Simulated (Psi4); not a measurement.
## GaH₂F: property calculation

System: GaH₂F, SMILES [H][Ga]([H])[F].
Method: PBE/def2-SVP, RKS (Psi4 1.11).

The geometry comes from this level: GFN2-xTB.

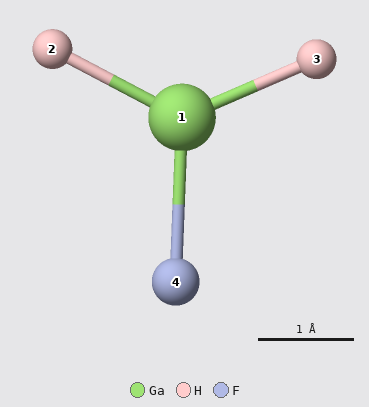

The structure as given in the input (ball-and-stick view, seen on its broad side; atoms are numbered from 1 in the order of the input). Sticks mark near contacts. Bond lengths as drawn: F–Ga 1.73 Å and Ga–H 1.54 Å.

Input file (calc.in):
```
memory 1.6 GB

molecule mol {
  0 1
  Ga     0.051230     0.085260     0.000790
  H      1.586900    -0.059960     0.013870
  H     -0.797470     1.373580    -0.018980
  F     -0.840670    -1.398880     0.004310
  units angstrom
  symmetry c1
}

set {
  reference            rks
  puream               true
  scf_type             cd
  dft_radial_points    99
  dft_spherical_points 590
  cholesky_tolerance   0.001
}

result, w = energy("pbe/def2-SVP", return_wfn=True)
oeprop(w, "DIPOLE", "QUADRUPOLE", "MULLIKEN_CHARGES", "LOWDIN_CHARGES")
```

Hardware: 1 thread of Intel Xeon @ 2.50GHz (Skylake/Cascade Lake), 16 GiB of memory available, shared host.

Launched with:
```bash
psi4 -i calc.in -o calc.out -n 1
```

The program's output:
```
Psi4 1.11 release

   => Loading Basis Set <=

    Name: DEF2-SVP
    Role: ORBITAL
    Keyword: BASIS

         ---------------------------------------------------------
                                   SCF
                              RKS Reference
                        1 Threads,   1525 MiB Core
         ---------------------------------------------------------

  ==> Geometry <==

    Molecular point group: c1
    Full point group: C1

    Geometry (in Angstrom), charge = 0, multiplicity = 1:

       Center              X                  Y                   Z               Mass
    ------------   -----------------  -----------------  -----------------  -----------------
         GA           0.180702664775     0.300693323507    -0.000668582157    68.925573500000
         H            1.716372664775     0.155473323507     0.012411417843     1.007825032230
         H           -0.667997335225     1.589013323507    -0.020438582157     1.007825032230
         F           -0.711197335225    -1.183446676493     0.002851417843    18.998403162730

  Running in c1 symmetry.

  Rotational constants: A =      4.32140  B =      0.36030  C =      0.33257 [cm^-1]
  Rotational constants: A = 129552.35482  B =  10801.50923  C =   9970.23756 [MHz]
  Nuclear repulsion =  110.158828852668748

  Charge       = 0
  Multiplicity = 1
  Electrons    = 42
  Nalpha       = 21
  Nbeta        = 21

  ==> Algorithm <==

  SCF Algorithm Type is CD.
  DIIS enabled.
  MOM disabled.
  Fractional occupation disabled.
  Guess Type is SAD.
  Energy threshold   = 1.00e-06
  Density threshold  = 1.00e-06
  Integral threshold = 1.00e-12

  ==> Primary Basis <==

  Basis Set: DEF2-SVP
    Blend: DEF2-SVP
    Number of shells: 24
    Number of basis functions: 56
    Number of Cartesian functions: 60
    Spherical Harmonics?: true
    Max angular momentum: 2

  ==> DFT Potential <==

   => LibXC <=

    Version 7.1.2

   => Composite Functional: PBE <=

    PBE GGA Exchange-Correlation Functional

    Deriv               =              1
    GGA                 =           TRUE
    Meta                =          FALSE

    Exchange Hybrid     =          FALSE
    MP2 Hybrid          =          FALSE

   => Exchange Functionals <=

    1.0000     XC_GGA_X_PBE

   => Correlation Functionals <=

    1.0000     XC_GGA_C_PBE

   => LibXC Density Thresholds  <==

    XC_GGA_C_PBE:  1.00E-12
    XC_GGA_X_PBE:  1.00E-15

   => Molecular Quadrature <=

    Radial Scheme          =       TREUTLER
    Pruning Scheme         =           NONE
    Nuclear Scheme         =       TREUTLER

    Blocking Scheme        =         OCTREE
    BS radius alpha        =              1
    Pruning alpha          =              1
    Radial Points          =             99
    Spherical Points       =            590
    Total Points           =         224019
    Total Blocks           =           1672
    Max Points             =            256
    Max Functions          =             56
    Weights Tolerance      =       1.00E-15

  ==> Integral Setup <==

  ==> CDJK: Cholesky-decomposed J/K Matrices <==

    J tasked:                     Yes
    K tasked:                      No
    wK tasked:                     No
    Integrals threads:              1
    Memory [MiB]:                 850
    Algorithm:                   Core
    Integral Cache:              NONE
    Schwarz Cutoff:             1E-12
    Cholesky tolerance:      1.00E-03
    No. Cholesky vectors:         213

  Cached 100.0% of DFT collocation blocks in 0.287 [GiB].

  Minimum eigenvalue in the overlap matrix is 3.6956518528E-02.
  Reciprocal condition number of the overlap matrix is 1.0521533584E-02.
    Using symmetric orthogonalization.

  ==> Pre-Iterations <==

  SCF Guess: Superposition of Atomic Densities via on-the-fly atomic UHF (no occupation information).

   -------------------------
    Irrep   Nso     Nmo
   -------------------------
     A         56      56
   -------------------------
    Total      56      56
   -------------------------

  ==> Iterations <==

                        Total Energy        Delta E     RMS |[F,P]|

   @RKS iter SAD: -2021.98037821604521   -2.02198e+03   0.00000e+00
   @RKS iter   1: -2023.39902772652158   -1.41865e+00   4.56793e-02 ADIIS/DIIS
   @RKS iter   2: -1984.04673627438819    3.93523e+01   1.64585e-01 ADIIS
   @RKS iter   3: -2023.11463893624409   -3.90679e+01   6.15309e-02 ADIIS/DIIS
   @RKS iter   4: -2025.18686989256821   -2.07223e+00   3.67483e-03 ADIIS/DIIS
   @RKS iter   5: -2025.19804739797337   -1.11775e-02   8.94966e-04 ADIIS/DIIS
   @RKS iter   6: -2025.19852309036219   -4.75692e-04   5.69862e-04 ADIIS/DIIS
   @RKS iter   7: -2025.19889597717270   -3.72887e-04   6.48494e-05 DIIS
   @RKS iter   8: -2025.19889953787037   -3.56070e-06   1.07480e-05 DIIS
   @RKS iter   9: -2025.19889975103843   -2.13168e-07   8.50491e-07 DIIS
  Energy and wave function converged.

  ==> Post-Iterations <==

   Electrons on quadrature grid:
      Ntotal   =   41.9999993396 ; deviation = -6.604e-07

    Orbital Energies [Eh]
    ---------------------

    Doubly Occupied:

       1A   -370.918468     2A    -45.339315     3A    -40.196802
       4A    -40.191864     5A    -40.191809     6A    -24.216131
       7A     -5.289866     8A     -3.625451     9A     -3.614078
      10A     -3.611755    11A     -1.007612    12A     -0.757031
      13A     -0.754264    14A     -0.751529    15A     -0.748283
      16A     -0.742472    17A     -0.427371    18A     -0.331484
      19A     -0.330948    20A     -0.322774    21A     -0.270297

    Virtual:

      22A     -0.083754    23A     -0.016444    24A      0.025666
      25A      0.082512    26A      0.109438    27A      0.213366
      28A      0.235262    29A      0.282099    30A      0.298535
      31A      0.368668    32A      0.414043    33A      0.441621
      34A      0.471192    35A      0.711395    36A      0.729681
      37A      1.180367    38A      1.207872    39A      1.218392
      40A      1.437736    41A      1.549214    42A      1.561119
      43A      1.562100    44A      1.663184    45A      1.734868
      46A      1.794491    47A      1.916179    48A      1.928556
      49A      1.942541    50A      2.309377    51A      2.354505
      52A      3.014546    53A      3.022245    54A      3.042470
      55A      3.079056    56A      3.437516

    Final Occupation by Irrep:
              A
    DOCC [    21 ]
    NA   [    21 ]
    NB   [    21 ]

  @RKS Final Energy: -2025.19889975103843

   => Energetics <=

    Nuclear Repulsion Energy =            110.1588288526687478
    One-Electron Energy =               -3043.2406838238407545
    Two-Electron Energy =                 993.7327597789502533
    DFT Exchange-Correlation Energy =     -85.8498045588166860
    Empirical Dispersion Energy =           0.0000000000000000
    VV10 Nonlocal Energy =                  0.0000000000000000
    Total Energy =                      -2025.1988997510384252

Computation Completed

Properties will be evaluated at   0.000000,   0.000000,   0.000000 [a0]

Properties computed using the SCF density matrix

 Multipole Moments:

 ------------------------------------------------------------------------------------
     Multipole            Electronic (a.u.)      Nuclear  (a.u.)        Total (a.u.)
 ------------------------------------------------------------------------------------

 L = 1.  Multiply by 2.5417464519 to convert [e a0] to [Debye]
 Dipole X            :         -0.1257307            0.4712635            0.3455328
 Dipole Y            :         -0.2098509            0.7841600            0.5743091
 Dipole Z            :          0.0061042           -0.0058401            0.0002641
 Magnitude           :                                                    0.6702417

 ------------------------------------------------------------------------------------

	total time  =          7 seconds =       0.12 minutes

Properties will be evaluated at   0.000000,   0.000000,   0.000000 [a0]
OEProp: No title given, name of density matrix used for the following properties is 'SCF density'

 Multipole Moments:

 ------------------------------------------------------------------------------------
     Multipole            Electronic (a.u.)      Nuclear  (a.u.)        Total (a.u.)
 ------------------------------------------------------------------------------------

 L = 1.  Multiply by 2.5417464519 to convert [e a0] to [Debye]
 Dipole X            :         -0.1257307            0.4712635            0.3455328
 Dipole Y            :         -0.2098509            0.7841600            0.5743091
 Dipole Z            :          0.0061042           -0.0058401            0.0002641
 Magnitude           :                                                    0.6702417

 L = 2.  Multiply by 1.3450342976 to convert [e a0^2] to [Debye ang]
 Quadrupole XX       :        -49.9074300           31.9846973          -17.9227328
 Quadrupole XY       :        -30.8144486           30.2283111           -0.5861375
 Quadrupole XZ       :         -0.0713638            0.0462774           -0.0250864
 Quadrupole YY       :        -82.6699903           64.1254695          -18.5445208
 Quadrupole YZ       :          0.2685047           -0.2397978            0.0287069
 Quadrupole ZZ       :        -14.4926988            0.0023527          -14.4903462
 Traceless XX        :         -0.8840570           -0.0528092           -0.9368662
 Traceless YY        :        -33.6466172           32.0879630           -1.5586542
 Traceless ZZ        :         34.5306742          -32.0351538            2.4955204

 ------------------------------------------------------------------------------------
  Mulliken Charges: (a.u.)
   Center  Symbol    Alpha    Beta     Spin     Total
       1    GA    15.24619 15.24619  0.00000  0.50762
       2     H     0.54097  0.54097  0.00000 -0.08194
       3     H     0.54097  0.54097  0.00000 -0.08194
       4     F     4.67187  4.67187  0.00000 -0.34373

   Total alpha = 21.00000, Total beta = 21.00000, Total charge =  0.00000

  Lowdin Charges: (a.u.)
   Center  Symbol    Alpha    Beta     Spin     Total
       1    GA    15.34559 15.34559  0.00000  0.30881
       2     H     0.53781  0.53781  0.00000 -0.07562
       3     H     0.53779  0.53779  0.00000 -0.07558
       4     F     4.57881  4.57881  0.00000 -0.15761

  Total alpha = 21.00000, Total beta = 21.00000, Total charge =  0.00000

    Psi4 run time: 0:00:06.41
```

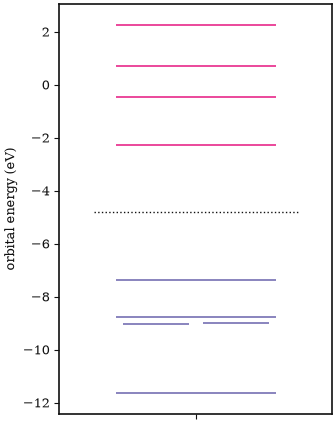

Orbital energies near the frontier; the dotted line parts filled from empty levels, and levels within 0.02 eV of each other stand side by side. Highest filled −7.36 eV, lowest empty −2.28 eV, 5.08 eV apart.

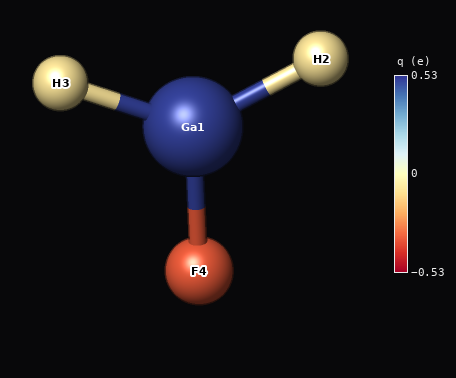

Mulliken charges, as the colour of each atom (ball-and-stick view, seen at an oblique angle; atoms are numbered from 1 in the order of the input). By element: Ga +0.51, H −0.08 and F −0.34 e.

Key numbers:

- outcome: converged
- total energy: −2025.198900 hartree
- basis functions: 56
- HOMO: −7.36 eV
- LUMO: −2.28 eV
- dipole moment: 1.70 D
- wall time: 7.8 s
- peak memory: 0.53 GiB
